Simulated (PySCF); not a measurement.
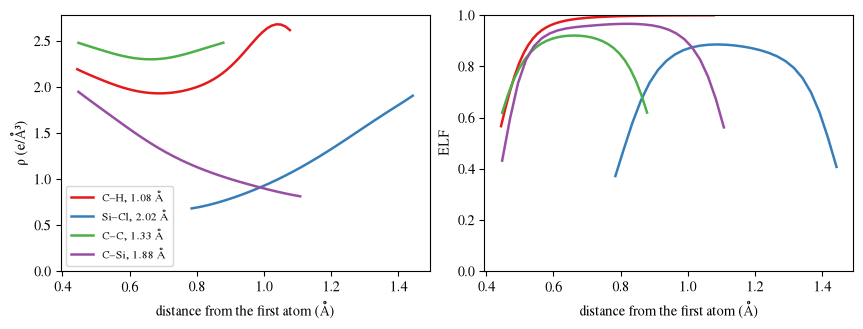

*C6H11ClSi. Electron density and electron localisation function along straight lines between neighbouring atoms. The curves leave out the atomic cores.*

Geometry: GFN2-xTB.

Method: PBE0/pcSseg-1, SCF density, gas phase, non-relativistic in PySCF.

```xyz
19

C    -2.0099    1.6065   -0.3436
C    -1.0848    0.7672    0.1030
C     0.2156    1.2578    0.6747
C     1.4262    0.6466   -0.0372
C     1.5846   -0.8522    0.2086
C     0.5081   -1.6792   -0.4929
Si   -1.2239   -1.1117    0.0469
Cl   -2.6302   -1.7163   -1.2781
H    -2.9382    1.2566   -0.7630
H    -1.8777    2.6779   -0.3078
H     0.2655    2.3471    0.6009
H     0.2608    0.9915    1.7346
H     1.3384    0.8284   -1.1110
H     2.3260    1.1578    0.3137
H     1.5506   -1.0452    1.2834
H     2.5695   -1.1649   -0.1491
H     0.6680   -2.7369   -0.2786
H     0.6217   -1.5625   -1.5733
H    -1.5802   -1.6591    1.3614
```

What kind of bonding do the profiles show?

Answer. C–H (1.08 Å): ρ at the midpoint is about 2 e/Å³; the ELF climbs to about 1 towards the hydrogen, as it does in any bond to H (a covalent bond by its length).
Si–Cl (2.02 Å): the density is about 0.95 e/Å³ at the midpoint; the ELF peaks at about 0.90 between the atoms: a shared but strongly polarised pair.
C–C (1.33 Å): ρ is about 2.3 e/Å³ halfway; the ELF peaks at about 0.90 between the atoms; a short, multiple covalent bond.
C–Si (1.88 Å): the density is about 0.95 e/Å³ at the midpoint; the ELF peaks at about 0.95 between the atoms (a covalent bond).

Timing: the PBE0/pcSseg-1 NMR shielding run behind this (19 atoms in its input) took 86 s of wall time on one thread of Arm Neoverse N1, with a peak memory of 0.93 GiB. The host was shared with other jobs, which can slow a run.
